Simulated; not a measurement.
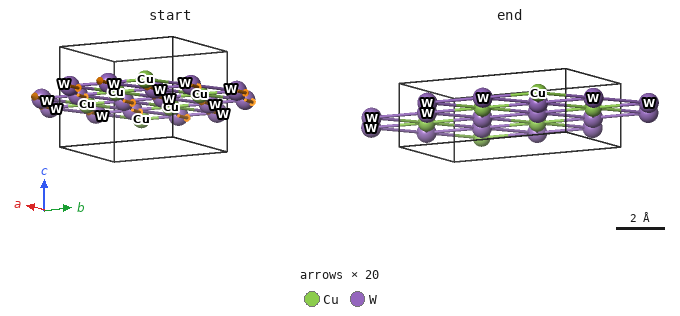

The structure of solid CuW₂ (built on the random type) (coarse preliminary run) before (left) and after (right) a relaxation, at one scale. The orange arrows give the displacements (the part carried along by the change of the cell is left out), magnified 20 times.

A ball-and-stick model of the cell of the calculation, seen from a free direction.

Case: random cell with space group Pbam (No. 55).

Computed with DFT PBE, scalar-relativistic, plane waves, PAW. Settings: plane-wave cutoff 420 eV; k-point mesh 4 × 4 × 4; occupations gaussian; smearing width 0.1 eV; no spin polarisation; cell and atoms relaxed; force threshold 0.04 eV/Å; at most 70 steps.

Summarise the run.

The largest moves relative to the cell, 0.047 Å, are those of W atoms. Cu stays in place. The volume changes by −6.0 %, with a 4.578 → 4.617 Å (+0.9 %), b 5.415 → 7.987 Å (+47.5 %), c 4.234 → 2.676 Å (−36.8 %). Near-neighbour distances that change, for instance: W–W 4.234 → 2.676 Å, Cu–Cu 4.234 → 2.676 Å, Cu–W 1.806 → 2.665 Å, W–W 1.807 → 2.657 Å. Among the angles between lasting bonds that change: W–W–W 137.0° → 119.9°, Cu–W–Cu 137.0° → 120.2°, W–Cu–W 137.0° → 120.2°. The space group (tolerance 0.01 Å) goes from Pbam (No. 55) to P6/mmm (No. 191). After 19 accepted moves (22 points after the start) the energy has fallen by 6788 meV per atom. Largest force component: 4.6 eV/Å at the start, 0.0078 eV/Å at the end. Pressure: 170.28 GPa at the start and −0.01 GPa at the end. The line search rejected the trial step at point 12 of the run, counted from 0. The SCF was repeated twice at an unchanged geometry on a basis and grid sized afresh for the cell, which shifted the energy by 199 meV per atom at most.

Limits of the set-up: the k-point mesh may be coarse for a cell with partly filled bands.

Timing: the PBE cell relaxation behind this (6 atoms in its input) needed 8.3 min (wall time) on one thread (processor not recorded). Command: `dft run input.yaml --threads 1 --pin off --max-ram 2560MiB --backend cpu --events-out ev --progress --plain --runs-dir out`. The program was a development build.
